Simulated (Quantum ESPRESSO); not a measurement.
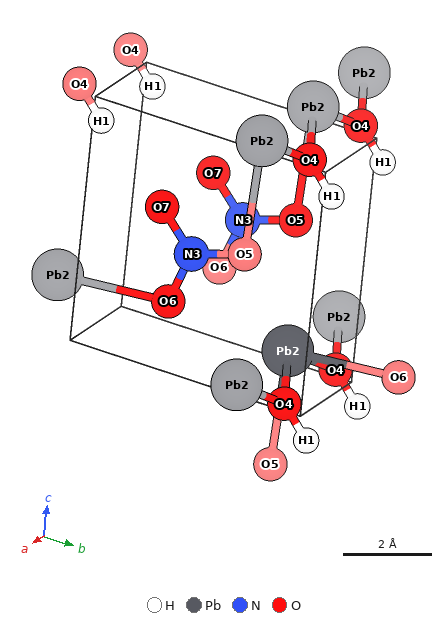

Figure 1. The structure (ball-and-stick view of the cell of the calculation, seen slightly off an axis; neighbours outside the cell are drawn fainter; atoms are numbered from 1 in the order of the input). An atom can appear more than once, as a periodic image.

# Run report: PbHNO$_{4}$, relaxation of cell and atoms (part 1 of 2)

System: PbHNO$_{4}$ (P1, 7 atoms in the cell).
Method: Kohn-Sham DFT of a periodic cell, PBE with rVV10, SSSP 1.3 efficiency PBE, no spin polarisation (Quantum ESPRESSO 7.5).

The structure was built on a prototype by a generator; it need not be a known phase.

The input:
```
&CONTROL
  calculation = 'vc-relax'
  prefix = 'pwscf'
  outdir = './tmp'
  pseudo_dir = './pseudo'
  tprnfor = .true.
  tstress = .true.
  disk_io = 'low'
  nstep = 40
  forc_conv_thr = 0.0004
  etot_conv_thr = 1d-05
/
&SYSTEM
  ibrav = 0
  nat = 7
  ntyp = 4
  ecutwfc = 60
  ecutrho = 480
  nbnd = 31
  input_dft = 'sla+pw+pbx+pbc+vv10'
  occupations = 'smearing'
  smearing = 'fd'
  degauss = 0.00367493
/
&ELECTRONS
  conv_thr = 1.4d-09
  electron_maxstep = 120
  mixing_beta = 0.5
/
&IONS
  ion_dynamics = 'bfgs'
/
&CELL
  cell_dynamics = 'bfgs'
  press = 0
  press_conv_thr = 0.3
/
ATOMIC_SPECIES
H      1.0080 H.pbe-rrkjus_psl.1.0.0.UPF
Pb   207.2000 Pb.pbe-dn-kjpaw_psl.0.2.2.UPF
N     14.0070 N.pbe-n-radius_5.UPF
O     15.9990 O.pbe-n-kjpaw_psl.0.1.UPF
CELL_PARAMETERS angstrom
   4.2753100000   -0.0004000000    0.0063600000
  -2.0839900000    5.2077500000   -0.0490700000
  -2.1237700000   -1.8657400000    4.9149100000
ATOMIC_POSITIONS crystal
H      0.9907300000    0.0333000000    0.9099400000
Pb     0.5027400000    0.8198900000    0.1428700000
N      0.0083800000    0.4740800000    0.5026500000
O      0.9981600000    0.9274100000    0.0287700000
O      0.1946700000    0.7343500000    0.6085200000
O      0.8167300000    0.3588200000    0.2455600000
O      0.0138100000    0.3312100000    0.6521700000
K_POINTS automatic
5 4 4 0 0 0
```

Run as:
```bash
OMP_NUM_THREADS=1 mpirun -n 4 pw.x -nk 2 -in pw.in > pw.out
```

The program's output:
```
This program is part of the open-source Quantum ESPRESSO suite
     for quantum simulation of materials; please cite
         "P. Giannozzi et al., J. Phys.:Condens. Matter 21 395502 (2009);
         "P. Giannozzi et al., J. Phys.:Condens. Matter 29 465901 (2017);
         "P. Giannozzi et al., J. Chem. Phys. 152 154105 (2020);
          URL
     in publications or presentations arising from this work. More details at

     file Pb.pbe-dn-kjpaw_psl.0.2.2.UPF: wavefunction(s)  6S renormalized
     file O.pbe-n-kjpaw_psl.0.1.UPF: wavefunction(s)  2P renormalized

     IMPORTANT: XC functional enforced from input :
     Exchange-correlation= SLA+PW+PBX+PBC+VV10
                           (   1   4   3   4  26   0   0)
     Any further DFT definition will be discarded
     Please, verify this is what you really want

     K-points division:     npool     =       2
     Subspace diagonalization in iterative solution of the eigenvalue problem:
     a serial algorithm will be used

     --------------------
     sticks:   dense  smooth     PW     G-vecs:    dense   smooth      PW
     Min        1520     760    218                65398    23119    3595
     Max        1521     761    219                65399    23120    3596
     Sum        3041    1521    437               130797    46239    7191

     Using Slab Decomposition

     bravais-lattice index     =            0
     lattice parameter (alat)  =       8.0792  a.u.
     unit-cell volume          =     736.4372 (a.u.)^3
     number of atoms/cell      =            7
     number of atomic types    =            4
     number of electrons       =        44.00
     number of Kohn-Sham states=           31
     kinetic-energy cutoff     =      60.0000  Ry
     charge density cutoff     =     480.0000  Ry
     scf convergence threshold =      1.4E-09
     mixing beta               =       0.5000
     number of iterations used =            8  plain     mixing
     energy convergence thresh.=      1.0E-05
     force convergence thresh. =      4.0E-04
     press convergence thresh. =      3.0E-01
     Exchange-correlation= SLA+PW+PBX+PBC+VV10
                           (   1   4   3   4  26   0   0)
     nstep                     =           40

     celldm(1)=   8.079174  celldm(2)=   0.000000  celldm(3)=   0.000000
     celldm(4)=   0.000000  celldm(5)=   0.000000  celldm(6)=   0.000000

     crystal axes: (cart. coord. in units of alat)
               a(1) = (   0.999999  -0.000094   0.001488 )
               a(2) = (  -0.487447   1.218097  -0.011478 )
               a(3) = (  -0.496752  -0.436398   1.149602 )

     reciprocal axes: (cart. coord. in units 2 pi/alat)
               b(1) = (  0.999168  0.405356  0.585624 )
               b(2) = ( -0.000388  0.823742  0.312532 )
               b(3) = ( -0.001297  0.007700  0.872229 )

     PseudoPot. # 1 for H  read from file:
     H.pbe-rrkjus_psl.1.0.0.UPF
     Pseudo is Ultrasoft, Zval =  1.0
     Generated using "atomic" code by A. Dal Corso  v.5.1
     Using radial grid of  929 points,  2 beta functions with:
                l(1) =   0
                l(2) =   0
     Q(r) pseudized with 0 coefficients

     PseudoPot. # 2 for Pb read from file:
     Pb.pbe-dn-kjpaw_psl.0.2.2.UPF
     Pseudo is Projector augmented-wave + core cor, Zval = 14.0
     Generated using "atomic" code by A. Dal Corso  v.5.0.99 svn rev. 10869
     Shape of augmentation charge: PSQ
     Using radial grid of 1281 points,  6 beta functions with:
                l(1) =   0
                l(2) =   0
                l(3) =   1
                l(4) =   1
                l(5) =   2
                l(6) =   2
     Q(r) pseudized with 0 coefficients

     PseudoPot. # 3 for N  read from file:
     N.pbe-n-radius_5.UPF
     Pseudo is Ultrasoft + core correction, Zval =  5.0
     Generated using "atomic" code by A. Dal Corso  v.5.1
     Using radial grid of 1085 points,  4 beta functions with:
                l(1) =   0
                l(2) =   0
                l(3) =   1
                l(4) =   1
     Q(r) pseudized with 0 coefficients

     PseudoPot. # 4 for O  read from file:
     O.pbe-n-kjpaw_psl.0.1.UPF
     Pseudo is Projector augmented-wave + core cor, Zval =  6.0
     Generated using "atomic" code by A. Dal Corso  v.5.0.99 svn rev. 10869
     Shape of augmentation charge: BESSEL
     Using radial grid of 1095 points,  4 beta functions with:
                l(1) =   0
                l(2) =   0
                l(3) =   1
                l(4) =   1
     Q(r) pseudized with 0 coefficients

     atomic species   valence    mass     pseudopotential
     H                 1.00     1.00800     H ( 1.00)
     Pb               14.00   207.20000     Pb( 1.00)
     N                 5.00    14.00700     N ( 1.00)
     O                 6.00    15.99900     O ( 1.00)

     No symmetry found

   Cartesian axes

     site n.     atom                  positions (alat units)
         1        H      tau(   1) = (   0.5224826  -0.3566263   1.0471604  )
         2        Pb     tau(   2) = (   0.0321155   0.9363107   0.1555812  )
         3        N      tau(   3) = (  -0.4724012   0.3581193   0.5724186  )
         4        O      tau(   4) = (   0.5318040   1.1170272   0.0239146  )
         5        O      tau(   5) = (  -0.4655704   0.6289346   0.6914168  )
         6        O      tau(   6) = (   0.5198410   0.3298394   0.2793929  )
         7        O      tau(   7) = (  -0.4716040   0.1188389   0.7459550  )

     number of k points=    42  Fermi-Dirac smearing, width (Ry)=  0.0037
                       cart. coord. in units 2pi/alat
        k(    1) = (   0.0000000   0.0000000   0.0000000), wk =   0.0250000
        k(    2) = (  -0.0003242   0.0019249   0.2180572), wk =   0.0500000
        k(    3) = (   0.0006484  -0.0038498  -0.4361144), wk =   0.0250000
        k(    4) = (  -0.0000970   0.2059355   0.0781329), wk =   0.0500000
        k(    5) = (  -0.0004212   0.2078604   0.2961901), wk =   0.0500000
        k(    6) = (   0.0005514   0.2020857  -0.3579815), wk =   0.0500000
        k(    7) = (   0.0002272   0.2040106  -0.1399243), wk =   0.0500000
        k(    8) = (   0.0001939  -0.4118710  -0.1562658), wk =   0.0250000
        k(    9) = (  -0.0001303  -0.4099461   0.0617914), wk =   0.0500000
        k(   10) = (   0.0008423  -0.4157208  -0.5923802), wk =   0.0250000
        k(   11) = (   0.1998336   0.0810712   0.1171249), wk =   0.0500000
        k(   12) = (   0.1995094   0.0829961   0.3351821), wk =   0.0500000
        k(   13) = (   0.2004820   0.0772214  -0.3189895), wk =   0.0500000
        k(   14) = (   0.2001578   0.0791463  -0.1009323), wk =   0.0500000
        k(   15) = (   0.1997366   0.2870067   0.1952578), wk =   0.0500000
        k(   16) = (   0.1994124   0.2889316   0.4133150), wk =   0.0500000
        k(   17) = (   0.2003850   0.2831569  -0.2408566), wk =   0.0500000
        k(   18) = (   0.2000608   0.2850818  -0.0227994), wk =   0.0500000
        k(   19) = (   0.2000275  -0.3307998  -0.0391409), wk =   0.0500000
        k(   20) = (   0.1997033  -0.3288749   0.1789163), wk =   0.0500000
        k(   21) = (   0.2006759  -0.3346496  -0.4752553), wk =   0.0500000
        k(   22) = (   0.2003517  -0.3327247  -0.2571981), wk =   0.0500000
        k(   23) = (   0.1999305  -0.1248643   0.0389920), wk =   0.0500000
        k(   24) = (   0.1996063  -0.1229394   0.2570492), wk =   0.0500000
        k(   25) = (   0.2005789  -0.1287141  -0.3971224), wk =   0.0500000
        k(   26) = (   0.2002547  -0.1267892  -0.1790652), wk =   0.0500000
        k(   27) = (   0.3996671   0.1621424   0.2342498), wk =   0.0500000
        k(   28) = (   0.3993429   0.1640673   0.4523070), wk =   0.0500000
        k(   29) = (   0.4003156   0.1582926  -0.2018646), wk =   0.0500000
        k(   30) = (   0.3999913   0.1602175   0.0161926), wk =   0.0500000
        k(   31) = (   0.3995702   0.3680779   0.3123827), wk =   0.0500000
        k(   32) = (   0.3992460   0.3700028   0.5304399), wk =   0.0500000
        k(   33) = (   0.4002186   0.3642281  -0.1237317), wk =   0.0500000
        k(   34) = (   0.3998944   0.3661530   0.0943255), wk =   0.0500000
        k(   35) = (   0.3998611  -0.2497286   0.0779840), wk =   0.0500000
        k(   36) = (   0.3995369  -0.2478037   0.2960412), wk =   0.0500000
        k(   37) = (   0.4005095  -0.2535784  -0.3581304), wk =   0.0500000
        k(   38) = (   0.4001853  -0.2516535  -0.1400732), wk =   0.0500000
        k(   39) = (   0.3997641  -0.0437931   0.1561169), wk =   0.0500000
        k(   40) = (   0.3994399  -0.0418682   0.3741741), wk =   0.0500000
        k(   41) = (   0.4004125  -0.0476429  -0.2799975), wk =   0.0500000
        k(   42) = (   0.4000883  -0.0457180  -0.0619403), wk =   0.0500000

     Dense  grid:   130797 G-vectors     FFT dimensions: (  60,  75,  75)

     Smooth grid:    46239 G-vectors     FFT dimensions: (  40,  54,  54)

     Initial potential from superposition of free atoms

     starting charge      43.9976, renormalised to      44.0000

Carrying out rVV10 run using the following parameters:
Nqs =      20    Nr_points =    1024   r_max =   100.000
b_value =  6.30000    beta =  0.00901
     q_mesh =  0.00010000  0.00030000  0.00058939  0.00100810
               0.00161396  0.00249058  0.00375900  0.00559430
               0.00824984  0.01209221  0.01765183  0.02569619
               0.03733578  0.05417739  0.07854596  0.11380545
               0.16482331  0.23864234  0.34545298  0.50000000

Gradients computed in Reciprocal space

     Starting wfcs are   30 randomized atomic wfcs +    1 random wfcs
     Checking if some PAW data can be deallocated...

     Self-consistent Calculation

     iteration #  1     ecut=    60.00 Ry     beta= 0.50
     Davidson diagonalization with overlap
     ethr =  1.00E-02,  avg # of iterations =  5.8

     total energy              =   -1057.56451171 Ry
     estimated scf accuracy    <       1.27600870 Ry

     iteration #  2     ecut=    60.00 Ry     beta= 0.50
     Davidson diagonalization with overlap
     ethr =  2.90E-03,  avg # of iterations =  2.8

     total energy              =   -1057.88730698 Ry
     estimated scf accuracy    <       0.70558242 Ry

     iteration #  3     ecut=    60.00 Ry     beta= 0.50
     Davidson diagonalization with overlap
     ethr =  1.60E-03,  avg # of iterations =  2.1

     total energy              =   -1058.02892420 Ry
     estimated scf accuracy    <       0.04896699 Ry

     iteration #  4     ecut=    60.00 Ry     beta= 0.50
     Davidson diagonalization with overlap
     ethr =  1.11E-04,  avg # of iterations =  7.7

     total energy              =   -1058.04143930 Ry
     estimated scf accuracy    <       0.00855844 Ry

     iteration #  5     ecut=    60.00 Ry     beta= 0.50
     Davidson diagonalization with overlap
     c_bands:  1 eigenvalues not converged
     ethr =  1.95E-05,  avg # of iterations =  6.1

     total energy              =   -1058.04433388 Ry
     estimated scf accuracy    <       0.00077354 Ry

     iteration #  6     ecut=    60.00 Ry     beta= 0.50
     Davidson diagonalization with overlap
     ethr =  1.76E-06,  avg # of iterations =  6.1

     total energy              =   -1058.04452096 Ry
     estimated scf accuracy    <       0.00014510 Ry

     iteration #  7     ecut=    60.00 Ry     beta= 0.50
     Davidson diagonalization with overlap
     ethr =  3.30E-07,  avg # of iterations =  3.2

     total energy              =   -1058.04455717 Ry
     estimated scf accuracy    <       0.00004340 Ry

     iteration #  8     ecut=    60.00 Ry     beta= 0.50
     Davidson diagonalization with overlap
     ethr =  9.86E-08,  avg # of iterations =  3.1

     total energy              =   -1058.04456824 Ry
     estimated scf accuracy    <       0.00000253 Ry

     iteration #  9     ecut=    60.00 Ry     beta= 0.50
     Davidson diagonalization with overlap
     ethr =  5.75E-09,  avg # of iterations =  5.9

     total energy              =   -1058.04457066 Ry
     estimated scf accuracy    <       0.00000057 Ry

     iteration # 10     ecut=    60.00 Ry     beta= 0.50
     Davidson diagonalization with overlap
     ethr =  1.29E-09,  avg # of iterations =  3.7

     total energy              =   -1058.04457078 Ry
     estimated scf accuracy    <       0.00000008 Ry

[... 216 further cycles ...]
     iteration #  9     ecut=    60.00 Ry     beta= 0.50
     Davidson diagonalization with overlap
     ethr =  3.26E-07,  avg # of iterations =  2.0

     total energy              =   -1058.04972566 Ry
     estimated scf accuracy    <       0.00000192 Ry

     iteration # 10     ecut=    60.00 Ry     beta= 0.50
     Davidson diagonalization with overlap
     ethr =  4.36E-09,  avg # of iterations =  6.1

     total energy              =   -1058.04973892 Ry
     estimated scf accuracy    <       0.00000122 Ry

     iteration # 11     ecut=    60.00 Ry     beta= 0.50
     Davidson diagonalization with overlap
     ethr =  2.77E-09,  avg # of iterations =  2.1

     total energy              =   -1058.04974014 Ry
     estimated scf accuracy    <       0.00000002 Ry

     iteration # 12     ecut=    60.00 Ry     beta= 0.50
     Davidson diagonalization with overlap
     ethr =  5.34E-11,  avg # of iterations =  6.4

     total energy              =   -1058.04974009 Ry
     estimated scf accuracy    <       0.00000006 Ry

     iteration # 13     ecut=    60.00 Ry     beta= 0.50
     Davidson diagonalization with overlap
     ethr =  5.34E-11,  avg # of iterations =  2.0

     total energy              =   -1058.04973989 Ry
     estimated scf accuracy    <       0.00000002 Ry

     iteration # 14     ecut=    60.00 Ry     beta= 0.50
     Davidson diagonalization with overlap
     ethr =  4.91E-11,  avg # of iterations =  2.4

     total energy              =   -1058.04974011 Ry
     estimated scf accuracy    <          1.1E-09 Ry

     iteration # 15     ecut=    60.00 Ry     beta= 0.50
     Davidson diagonalization with overlap
     ethr =  2.59E-12,  avg # of iterations =  7.3

     total energy              =   -1058.04974015 Ry
     estimated scf accuracy    <          2.2E-09 Ry

     iteration # 16     ecut=    60.00 Ry     beta= 0.50
     Davidson diagonalization with overlap
     ethr =  2.59E-12,  avg # of iterations =  2.0

     total energy              =   -1058.04974013 Ry
     estimated scf accuracy    <          3.1E-10 Ry

     iteration # 17     ecut=    60.00 Ry     beta= 0.50
     Davidson diagonalization with overlap
     ethr =  7.01E-13,  avg # of iterations =  4.9

     total energy              =   -1058.04974011 Ry
     estimated scf accuracy    <          2.9E-11 Ry

     iteration # 18     ecut=    60.00 Ry     beta= 0.50
     Davidson diagonalization with overlap
     ethr =  1.00E-13,  avg # of iterations =  2.0

     End of self-consistent calculation

          k = 0.0000 0.0000 0.0000 (  5153 PWs)   bands (ev):

   -22.5666 -17.0886 -17.0545 -14.0554 -11.4506 -11.4498 -11.3974 -11.3703
   -11.2311  -6.6617  -4.5026  -4.1831  -4.0837  -2.6246   0.1699   0.3917
     0.8735   1.2583   1.3659   1.5015   2.4730   3.2313   6.8198   8.2632
     8.9972   9.6647  11.2302  12.4626  13.7929  14.7896  15.1833

          k =-0.0005-0.0004 0.2269 (  5135 PWs)   bands (ev):

   -22.5626 -17.0996 -17.0578 -14.0469 -11.4687 -11.4598 -11.3954 -11.3706
   -11.2162  -6.5481  -4.5131  -4.2359  -4.0466  -2.8844  -0.1141   0.4501
     0.9560   1.3767   1.5685   1.8804   2.4441   3.0867   6.7243   7.9826
     8.7654  10.3877  11.2396  12.3394  13.5319  14.6549  15.5173

          k = 0.0010 0.0009-0.4538 (  5126 PWs)   bands (ev):

   -22.5587 -17.1129 -17.0586 -14.0386 -11.4850 -11.4705 -11.3935 -11.3709
   -11.2021  -6.4255  -4.5234  -4.2686  -3.9998  -3.1773  -0.2052   0.4770
     0.7774   1.4595   2.0636   2.1655   2.4677   2.8507   6.6272   7.6762
     8.7915  10.9596  11.2476  12.1043  13.3259  13.9825  15.8139

          k = 0.0001 0.2167 0.0790 (  5135 PWs)   bands (ev):

   -22.5623 -17.1020 -17.0566 -14.0467 -11.4688 -11.4587 -11.3959 -11.3700
   -11.2155  -6.5416  -4.5142  -4.2443  -4.0663  -2.8591  -0.1385   0.4528
     0.9465   1.3837   1.5802   1.8871   2.4406   3.0906   6.7115   8.0508
     8.6596  10.4727  11.2720  12.2528  13.5264  14.7133  15.5998

          k =-0.0004 0.2162 0.3059 (  5124 PWs)   bands (ev):

   -22.5584 -17.1107 -17.0612 -14.0414 -11.4859 -11.4683 -11.3938 -11.3704
   -11.2008  -6.3831  -4.5252  -4.3056  -4.0082  -3.2409  -0.1542   0.5919
     0.8278   1.3808   2.0468   2.0942   2.3606   2.9759   6.6312   8.0556
     8.3062  10.9086  11.2692  12.0978  13.1472  14.9764  15.7590

          k = 0.0010 0.2175-0.3748 (  5135 PWs)   bands (ev):

   -22.5576 -17.1019 -17.0721 -14.0460 -11.4771 -11.4627 -11.3919 -11.3696
   -11.2048  -6.3663  -4.5535  -4.3349  -3.9843  -3.2811  -0.0822   0.4351
     0.9554   1.4388   1.9486   2.1621   2.4926   2.8691   6.5672   7.6291
     8.7826  11.0069  11.4015  11.7867  12.6347  15.1895  15.6859
```

The Quantum ESPRESSO run behind this (7 atoms in its input) needed 24 min of wall time on 4 MPI ranks of Arm Neoverse V1. The host was shared, so the time is rough.
